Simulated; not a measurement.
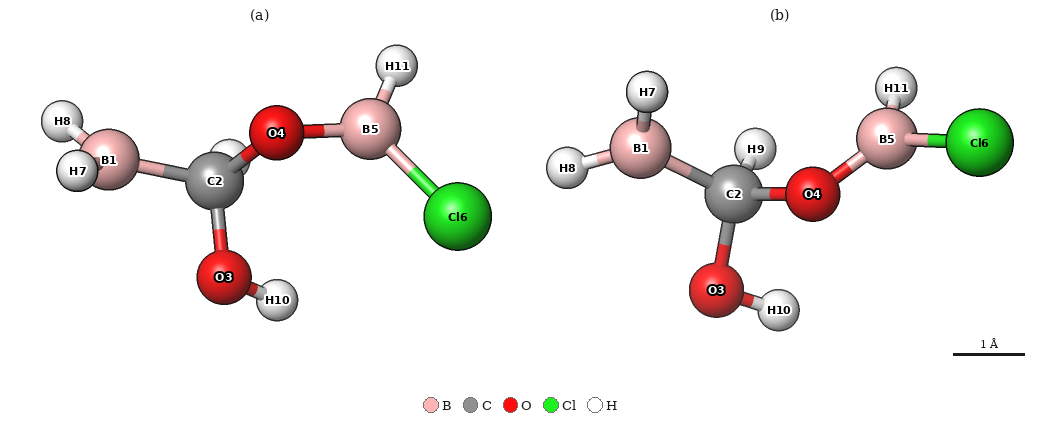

The structure of CH5B2ClO2 before (left) and after (right) a relaxation, at one scale.

A ball-and-stick model, seen face on.

The run prepares the start of a later molecular dynamics calculation, from a guessed geometry.

Method: RKS BHLYP-D4/STO-3G.

The input:
```yaml
crystal:
  periodic: [false, false, false]
  atoms:
    - { symbol: B, position_ang: [-1.5134, -0.9673, -0.7266] }
    - { symbol: C, position_ang: [-0.1738, -0.2716, -0.3423] }
    - { symbol: O, position_ang: [0.7167, -1.306, -0.1368] }
    - { symbol: O, position_ang: [-0.2869, 0.4872, 0.8393] }
    - { symbol: B, position_ang: [0.7606, 1.411, 1.0089] }
    - { symbol: Cl, position_ang: [2.2012, 0.9653, 2.0739] }
    - { symbol: H, position_ang: [-2.0795, -1.6549, 0.0138] }
    - { symbol: H, position_ang: [-2.0212, -0.6583, -1.7878] }
    - { symbol: H, position_ang: [0.1344, 0.3851, -1.171] }
    - { symbol: H, position_ang: [1.6464, -0.9564, -0.3487] }
    - { symbol: H, position_ang: [0.6809, 2.5089, 0.5979] }
basis:
  gaussian: { orbitals: STO-3G }
hamiltonian:
  xc: { name: BHLYP }
  dispersion: d4
relax:
  f_tol: 0.02
  max_steps: 40
scf:
  lower_state_search: "off"
```

Launched with:
```bash
dft run input.yaml --threads 1 --pin off --max-ram 2048MiB --backend cpu --events-out ev --progress --plain --runs-dir out
```

Question: Summarise the run.

Answer: The energy falls by 129.0 kJ/mol in 24 accepted moves (30 points after the start). The largest force component goes from 3.1 to 0.017 eV/Å. The line search rejected the trial steps at points 9, 15, 16, 20, 27, 29 of the run, counted from 0. The forces were under the threshold at step 26 (counted from 0), but the run went on from there. The atom that moves furthest after the best rigid fit is Cl6 (1.34 Å). Largest moves by element: Cl 1.34 Å, H 1.32 Å, O 0.90 Å, B 0.27 Å, C 0.25 Å. Among the contacts that change: O4–B5 1.407 → 1.325 Å, C2–O4 1.409 → 1.474 Å, C2–O3 1.380 → 1.437 Å, B5–Cl6 1.846 → 1.792 Å. Bond angles that change, for instance: C2–O4–B5 113.3° → 120.1°, B1–C2–O3 104.9° → 110.7°, C2–O3–H10 107.6° → 103.4°. Among other motions, groups turn about O4–B5 by about 85°, B1–C2 by about 85°, C2–O4 by about 50°. Cost: 73 s on 1 thread of Arm Neoverse V1, on a shared host, peak memory 0.14 GiB.

Limits of the set-up: STO-3G is a minimal basis, so the numbers are rough.
